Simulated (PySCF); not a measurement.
**C$_{7}$H$_{6}$O, SMILES `O=Cc1ccccc1`: what the electrons do**

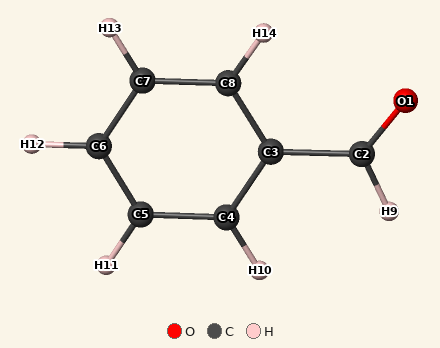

The molecule, with its atoms numbered as below. No frequency check shows the geometry to be a minimum.

Cartesian coordinates (Å):

```
O1      -2.8300   -0.3928    0.0000
C2      -1.9796    0.4604    0.0000
C3      -0.5324    0.2191    0.0000
C4       0.3638    1.2875    0.0000
C5       1.7247    1.0487    0.0000
C6       2.2005   -0.2540    0.0000
C7       1.3156   -1.3220    0.0000
C8      -0.0452   -1.0889    0.0000
H9      -2.2515    1.5357    0.0000
H10     -0.0137    2.3002    0.0000
H11      2.4193    1.8756    0.0000
H12      3.2651   -0.4370    0.0000
H13      1.6921   -2.3341    0.0000
H14     -0.7551   -1.9026    0.0000
```

## 1. Bonding charge

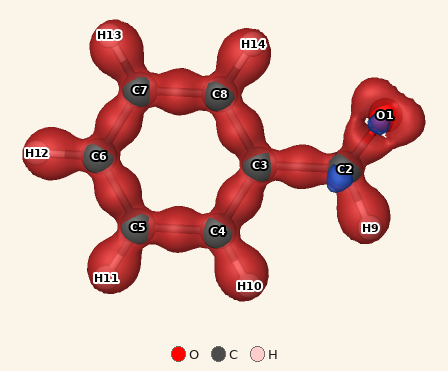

Deformation density (molecule less spherical, spin-averaged free atoms at the same positions), surfaces at ±0.2 e/Å³; red: gain, blue: loss.

Computed with PySCF, PBE0/6-311+G**, geometry: GFN2-xTB.

> Describe the bonding that the map shows.

The five largest and four smallest: C8–H14: +0.76 e/Å³ at the bond critical point (bond length 1.08 Å). C6–H12: +0.74 e/Å³ at the bond critical point (bond length 1.08 Å). C2–H9: +0.74 e/Å³ at the bond critical point (bond length 1.11 Å). C7–H13: +0.74 e/Å³ at the bond critical point (bond length 1.08 Å). C5–H11: +0.74 e/Å³ at the bond critical point (bond length 1.08 Å). C3–C4: +0.62 e/Å³ at the bond critical point (bond length 1.39 Å). C3–C8: +0.62 e/Å³ at the bond critical point (bond length 1.40 Å). O1–C2: +0.59 e/Å³ at the bond critical point (bond length 1.21 Å). C2–C3: +0.58 e/Å³ at the bond critical point (bond length 1.47 Å). In all, 3.5 electrons gather in the regions of gain relative to the promolecule.

> Where do the Hirshfeld charges lie?

The highest Hirshfeld charge is on C2 (+0.12 e), the lowest on O1 (−0.23 e).

## 2. Bond critical points

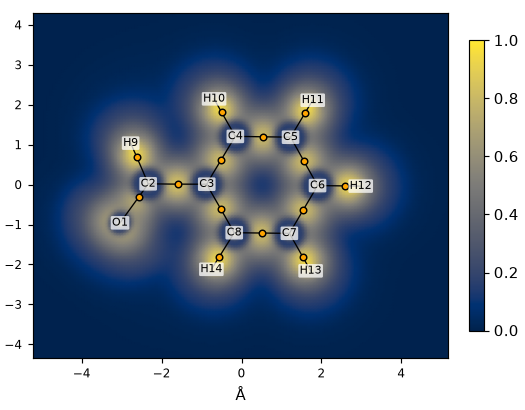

Localised orbital locator (LOL) in the molecular plane, with bond paths and bond critical points (dots).

> Rank the bonds in the plane by LOL at their critical points.

C2–H9: about 0.91; C8–H14: about 0.91; C6–H12: about 0.90; C7–H13: about 0.90; C5–H11: about 0.90; C4–H10: about 0.90; C2–C3: about 0.83; C3–C8: about 0.80; C6–C7: about 0.80; C3–C4: about 0.80; C5–C6: about 0.80; C4–C5: about 0.80; C7–C8: about 0.80; O1–C2: about 0.48. Values above 0.5 mark slow, localised electrons, as in shared pairs; low values at a critical point mark a polar or closed-shell contact whose critical point lies between the shells.

> Where along O1–C2 does the critical point lie?

0.80 Å from O1 and 0.41 Å from C2.

## 3. Local ionisation energy

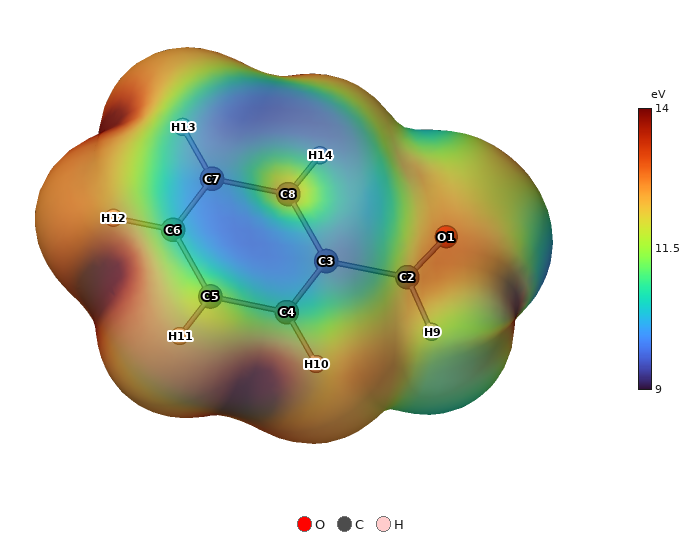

Average local ionisation energy on the surface of electron density 0.001 a.u.

> Where are the most loosely bound electrons on this surface?

The lowest value is 9.7 eV, off the C7–C8 bond (2.1 to 2.2 Å from its atoms), and at like points elsewhere. Further minima include 9.8 eV, off the molecular plane, over C5 (2.0 Å), and at like points elsewhere; 9.9 eV, 1.8 Å from O1; 10.4 eV, near H14 (1.75 Å) and O1 (1.88 Å). For comparison, the highest occupied orbital lies at −7.6 eV.

Cost: the PySCF run behind this (14 atoms in its input) needed 41 s on one thread of Arm Neoverse V2. The host was shared, so the time is rough.
